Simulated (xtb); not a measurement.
# C3H4ClO (SMILES O=[C]CCCl) at 3 levels

Aim: a comparison of 3 runs (GFN2-xTB, GFN0-xTB, GFN1-xTB) of C3H4ClO. 

The calculation is run with xtb 6.7.1.

13 further runs of the same task are left out: 13 set aside as unsound or not needed.

### Step 1. The system as given

C3H4ClO has 9 atoms, charge 0, and is taken as a doublet. As SMILES, `O=[C]CCCl`. The C4–H9 distance was set to 1.417 Å, away from the relaxed value.

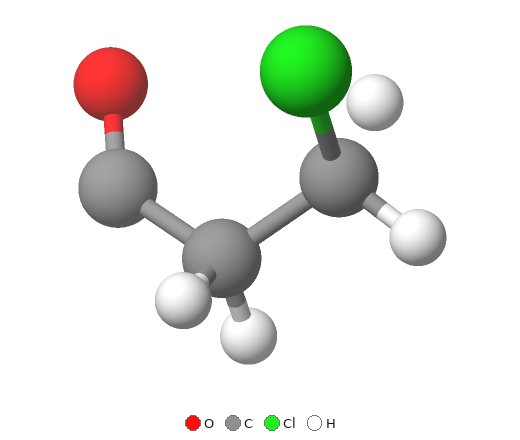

Viewed from a chosen angle; oxygen red, carbon grey, chlorine green, hydrogen white.

### Step 2. Energy and gradient at GFN2-xTB (run 1)

struc.xyz reads:

```xyz
9
start
O     -1.78127700     0.20881800     1.14889200
C     -0.67421700     0.58400800     1.35755200
C      0.59083300     0.48512800     0.58908200
C      0.42846300    -0.07130200    -0.82997800
Cl    -0.34943700     1.13584800    -1.88795800
H      1.25315300    -0.16736200     1.16499200
H      1.05112300     1.47493800     0.55857200
H      1.39997300    -0.30055200    -1.26768800
H     -0.39620000    -1.22312000    -0.83120000
```

The run is started by

```
xtb --grad --gfn 2 --chrg 0 -u 1 --json -- struc.xyz > run.log 2> xtb.err
```

Log:

```text
* xtb version 6.7.1
[...]
          :  # basis functions                  30          :
[...]
          :  # electrons                        29          :
[...]
          :  Hamiltonian                  GFN2-xTB          :
[...]
          :  net charge                          0          :
          :  unpaired electrons                  1          :
[...]
   *** convergence criteria satisfied after 12 iterations ***
[...]
         ::                     SUMMARY                     ::
         :::::::::::::::::::::::::::::::::::::::::::::::::::::
         :: total energy             -16.947796572072 Eh    ::
         :: gradient norm              0.096584008567 Eh/a0 ::
         :: HOMO-LUMO gap              1.489310877750 eV    ::
         ::.................................................::
         :: SCC energy               -17.077301212498 Eh    ::
         :: -> isotropic ES            0.019128113218 Eh    ::
         :: -> anisotropic ES         -0.000887542107 Eh    ::
         :: -> anisotropic XC          0.006759595797 Eh    ::
         :: -> dispersion             -0.005356365574 Eh    ::
         :: repulsion energy           0.129504640426 Eh    ::
         :: add. restraining           0.000000000000 Eh    ::
         :: total charge               0.000000000000 e     ::
         :::::::::::::::::::::::::::::::::::::::::::::::::::::
[...]
        15        1.0000           -0.3152107              -8.5773 (HOMO)
        16                         -0.2604795              -7.0880 (LUMO)
[...]
     #   Z          covCN         q      C6AA      α(0)
     1   8 O        0.856    -0.229    18.550     5.774
     2   6 C        1.836     0.134    27.880     8.530
     3   6 C        3.828    -0.068    21.781     6.641
     4   6 C        3.281     0.045    25.564     8.133
     5  17 Cl       0.915    -0.189   105.084    15.683
     6   1 H        0.924     0.090     1.881     2.145
     7   1 H        0.924     0.098     1.802     2.099
     8   1 H        0.925     0.079     1.987     2.205
     9   1 H        0.493     0.040     3.826     3.354
[...]
molecular dipole:
                 x           y           z       tot (Debye)
 q only:        1.274      -0.309       0.423
   full:        1.268      -0.352       0.191       3.380
molecular quadrupole (traceless):
[...]
          | TOTAL ENERGY              -16.947796572072 Eh   |
          | GRADIENT NORM               0.096584008567 Eh/α |
          | HOMO-LUMO GAP               1.489310877750 eV   |
           -------------------------------------------------
[...]
```

Standard error:

```text
normal termination of xtb
```

Wall time 0.042 s (1 thread of Intel Xeon Platinum 8259CL at 2.50GHz (Skylake/Cascade Lake), shared host).

### Step 3. Energy and gradient at GFN0-xTB (run 2)

.CHRG reads:

```
0
```

.UHF reads:

```
1
```

input.xyz reads:

```xyz
9

O     -1.78128     0.20882     1.14889
C     -0.67422     0.58401     1.35755
C      0.59083     0.48513     0.58908
C      0.42846    -0.07130    -0.82998
Cl    -0.34944     1.13585    -1.88796
H      1.25315    -0.16736     1.16499
H      1.05112     1.47494     0.55857
H      1.39997    -0.30055    -1.26769
H     -0.39620    -1.22312    -0.83120
```

The run is started by

```
xtb input.xyz --gfn 0 --grad --parallel 1 | tee input.out
```

Log:

```text
* xtb version 6.7.1
[...]
          :  # basis functions                  34          :
[...]
          :  # electrons                        29          :
[...]
 Zeroth order Hamiltonian       ...        0 min,  0.000 sec ( 12.521%)
[...]
         ::                     SUMMARY                     ::
         :::::::::::::::::::::::::::::::::::::::::::::::::::::
         :: total energy             -16.002218948710 Eh    ::
         :: gradient norm              0.098520386300 Eh/a0 ::
         :: HOMO-LUMO gap              1.364645935370 eV    ::
         ::.................................................::
         :: H0 energy                -16.078462899537 Eh    ::
         :: repulsion energy           0.129501910105 Eh    ::
         :: electrostat energy        -0.037931484626 Eh    ::
         :: -> Gsolv                   0.000000000000 Eh    ::
         ::    -> Gsasa                0.000000000000 Eh    ::
         ::    -> Gshift               0.000000000000 Eh    ::
         :: dispersion energy         -0.002429453685 Eh    ::
         :: short-range corr.         -0.012897020967 Eh    ::
         :: add. restraining           0.000000000000 Eh    ::
         :: total charge              -0.000000000000 e     ::
         :::::::::::::::::::::::::::::::::::::::::::::::::::::
[...]
        15        1.0000           -0.3139711              -8.5436 (HOMO)
        16                         -0.2638212              -7.1789 (LUMO)
[...]
     #   Z          covCN         q      C6AA      α(0)
     1   8 O        0.856    -0.402    21.647     6.243
     2   6 C        1.836     0.261    25.582     8.162
     3   6 C        3.828    -0.144    26.031     7.349
     4   6 C        3.281    -0.032    28.993     8.648
     5  17 Cl       0.915    -0.153   101.921    15.432
     6   1 H        0.924     0.103     1.757     2.073
     7   1 H        0.924     0.125     1.571     1.960
     8   1 H        0.925     0.113     1.671     2.021
     9   1 H        0.493     0.129     2.415     2.665
[...]
          | TOTAL ENERGY              -16.002218948710 Eh   |
          | GRADIENT NORM               0.098520386300 Eh/α |
          | HOMO-LUMO GAP               1.364645935370 eV   |
           -------------------------------------------------
[...]
```

Standard error:

```text
normal termination of xtb
```

Run time: 0.038 s. Hardware: 1 thread of Intel Xeon Platinum 8259CL at 2.50GHz (Skylake/Cascade Lake), shared host.

### Step 4. Energy and forces at GFN1-xTB (run 3)

mol.coord reads:

```
$coord
     -3.366125682095      0.394608829892      2.171091226774  o
     -1.274085478567      1.103615174590      2.565401479938  c
      1.116512555391      0.916759055387      1.113203644947  c
      0.809677724536     -0.134741252138     -1.568431109465  c
     -0.660340227811      2.146441639204     -3.567723554796  cl
      2.368115962253     -0.316268343670      2.201515817380  h
      1.986334593295      2.787228870803      1.055548100884  h
      2.645565551871     -0.567960966209     -2.395583131475  h
     -0.748709490577     -2.311361817552     -1.570740354789  h
$end
```

The run is started by

```
xtb mol.coord --grad --gfn1 -u 1 -P 1 | tee out.txt
```

Log:

```text
* xtb version 6.7.1
[...]
          :  # basis functions                  34          :
[...]
          :  # electrons                        29          :
[...]
          :  Hamiltonian                  GFN1-xTB          :
[...]
          :  net charge                          0          :
          :  unpaired electrons                  1          :
[...]
   *** convergence criteria satisfied after 10 iterations ***
[...]
         ::                     SUMMARY                     ::
         :::::::::::::::::::::::::::::::::::::::::::::::::::::
         :: total energy             -17.318407780959 Eh    ::
         :: gradient norm              0.115683885312 Eh/a0 ::
         :: HOMO-LUMO gap              1.686953959967 eV    ::
         ::.................................................::
         :: SCC energy               -17.446874721225 Eh    ::
         :: -> electrostatic           0.036199199358 Eh    ::
         :: repulsion energy           0.131623226939 Eh    ::
         :: dispersion energy         -0.003156286673 Eh    ::
         :: halogen bond corr.         0.000000000000 Eh    ::
         :: add. restraining           0.000000000000 Eh    ::
         :: total charge               0.000000000000 e     ::
         :::::::::::::::::::::::::::::::::::::::::::::::::::::
[...]
        15        1.0000           -0.3469011              -9.4397 (HOMO)
        16                         -0.2849067              -7.7527 (LUMO)
[...]
     #   Z sym  total        # sym  WBO       # sym  WBO       # sym  WBO
 ---------------------------------------------------------------------------
     1   8 o    2.194 --     2 c    2.083
     2   6 c    3.229 --     1 o    2.083     3 c    1.041
     3   6 c    3.986 --     2 c    1.041     4 c    0.991     7 h    0.951
                             6 h    0.943
     4   6 c    3.946 --     3 c    0.991     8 h    0.988     5 cl   0.963
                             9 h    0.957
     5  17 cl   1.037 --     4 c    0.963
     6   1 h    1.016 --     3 c    0.943
     7   1 h    1.022 --     3 c    0.951
     8   1 h    1.023 --     4 c    0.988
     9   1 h    1.007 --     4 c    0.957
 ---------------------------------------------------------------------------
[...]
          | TOTAL ENERGY              -17.318407780959 Eh   |
          | GRADIENT NORM               0.115683885312 Eh/α |
          | HOMO-LUMO GAP               1.686953959967 eV   |
           -------------------------------------------------
[...]
```

Standard error:

```text
normal termination of xtb
```

Run time: 0.042 s. Hardware: 1 thread of Intel Xeon Platinum 8259CL at 2.50GHz (Skylake/Cascade Lake), shared host.

### Step 5. Overview of the runs

| run | level | energy (Eh) | dipole moment (D) | HOMO energy (eV) | LUMO energy (eV) | wall time |
| --- | --- | --- | --- | --- | --- | --- |
| 1 | GFN2-xTB | -16.947797 | 3.38 | -8.58 | -7.09 | 0.042 s |
| 2 | GFN0-xTB | -16.002219 | 2.44 | -8.54 | -7.18 | 0.038 s |
| 3 | GFN1-xTB | -17.318408 | 4.16 | -9.44 | -7.75 | 0.042 s |

### Step 6. Summary of results

| quantity | value |
| --- | --- |
| run 3: total energy | -17.31841 Eh |
| run 3: dipole moment | 4.16 D |
| run 3: HOMO energy (partly filled) | -9.44 eV |
| run 3: LUMO energy | -7.75 eV |
| run 3: dispersion energy | -8.29 kJ/mol |
| run 3: largest force on an atom | 4.521 eV/Å |

What this shows: The dipole moment (its size) runs from 2.44 D (GFN0-xTB) to 4.16 D (GFN1-xTB). Force-field and semi-empirical energies have zeros of their own, so their totals don't compare. All runs together took 0.12 s, the longest 0.042 s.
